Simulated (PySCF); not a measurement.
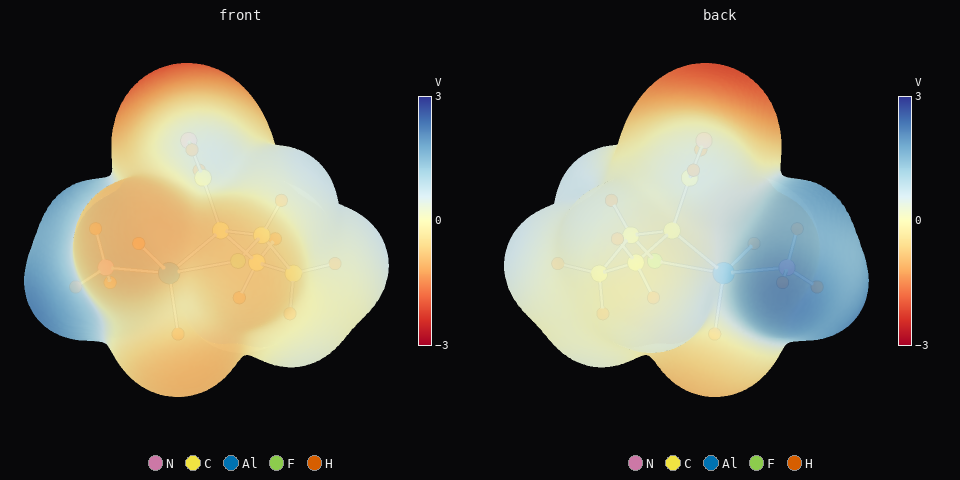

The picture shows: C$_{5}$H$_{12}$AlFN$_{2}$. The molecular electrostatic potential painted on the density surface at 0.001 e/bohr³, seen from the front and from behind; the colour scale runs from red (negative) to blue (positive).

Geometry: GFN2-xTB.

Method: PBE0/pcSseg-1, SCF density, gas phase, non-relativistic (PySCF).

Input

```
{"job": {"kind": "nmr", "xc": "PBE0", "basis": "pcSseg-1"}, "charge": 0, "multiplicity": 1}
N      0.405207     2.452924     0.973268
C      0.177523     1.249089     1.299889
C     -0.305830     0.172758     0.442425
Al     0.808409    -0.170788    -1.309507
N      2.586471    -0.459511    -0.315727
C     -1.052956    -1.028595     1.058784
C     -2.146306    -0.846949    -0.004305
C     -1.499396     0.449490    -0.452326
F     -1.071197     0.394223    -1.835221
H      0.172607     2.655179    -0.002406
H      0.435084     0.978864     2.325757
H      0.621475    -1.620135    -1.850324
H      1.385153     1.046484    -2.098855
H      2.840724     0.414515     0.141719
H      2.626654    -1.206836     0.373120
H      3.277271    -0.648893    -1.035014
H     -0.532905    -1.986867     1.018205
H     -1.403360    -0.853941     2.076742
H     -3.168069    -0.756549     0.359903
H     -2.102136    -1.597851    -0.792408
H     -2.063342     1.380333    -0.374191
```

Launched as:

```sh
OMP_NUM_THREADS=1 python probes_run.py task.json out
```

Describe the electrostatic potential map.

The most negative region (about −2.0 V) lies over N1, the most positive (about +2.1 V) over H15 and H16. N1 is a likely acceptor of a hydrogen bond.

Timing: the PBE0/pcSseg-1 NMR shielding run behind this (21 atoms in its input) took 2.7 min on one thread of Intel Xeon at 2.5 GHz, with a peak memory of 0.98 GiB. The host was shared with other jobs, which can slow a run.
